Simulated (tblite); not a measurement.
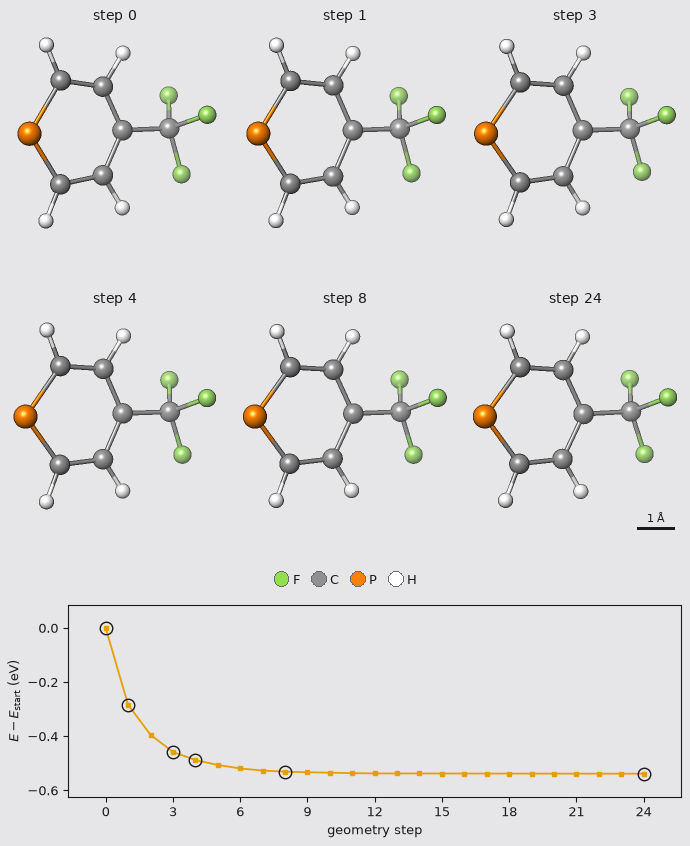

Frames of a relaxation of C₆H₄F₃P, marked on the history of the run. A ball-and-stick model, seen at a tilt.

Computed with GFN2-xTB geometry optimisation, gas phase in tblite. 

What happens along the run?

Answer. The largest move after the best rigid fit is that of the P atom, 0.15 Å. Largest moves by element: P 0.15 Å, F 0.13 Å, C 0.10 Å, H 0.10 Å. Near-neighbour distances that change, for instance: C–F 1.400 → 1.340 Å, C–F 1.371 → 1.346 Å, C–H 1.106 → 1.082 Å, C–C 1.369 → 1.392 Å. Among the angles between lasting bonds that change: C–P–C 110.4° → 100.0°, P–C–C 115.7° → 125.5°, C–C–P 116.2° → 125.7°. The energy falls by 0.538 eV in 24 geometry steps. The run took 0.16 s on 1 thread of Arm Neoverse V1, on a shared host. From step 0 to 1: P and C atoms move most (0.04 Å), energy −0.283 eV. From step 1 to 3: the P atom moves most (0.07 Å), energy −0.174 eV. From step 3 to 4: an H atom moves most (0.02 Å), energy −0.030 eV. From step 4 to 8: an H atom moves most (0.04 Å), energy −0.043 eV. From step 8 to 24: F and H atoms move most (0.04 Å), energy −0.007 eV.

```csv
step,"E − E(0), eV"
0,0.0000
1,-0.2834
2,-0.3942
3,-0.4576
4,-0.4874
5,-0.5057
6,-0.5184
7,-0.5264
8,-0.5305
9,-0.5326
10,-0.5343
11,-0.5360
12,-0.5369
13,-0.5371
14,-0.5372
15,-0.5372
16,-0.5374
17,-0.5375
18,-0.5376
19,-0.5376
20,-0.5377
21,-0.5378
22,-0.5378
23,-0.5378
24,-0.5379
```
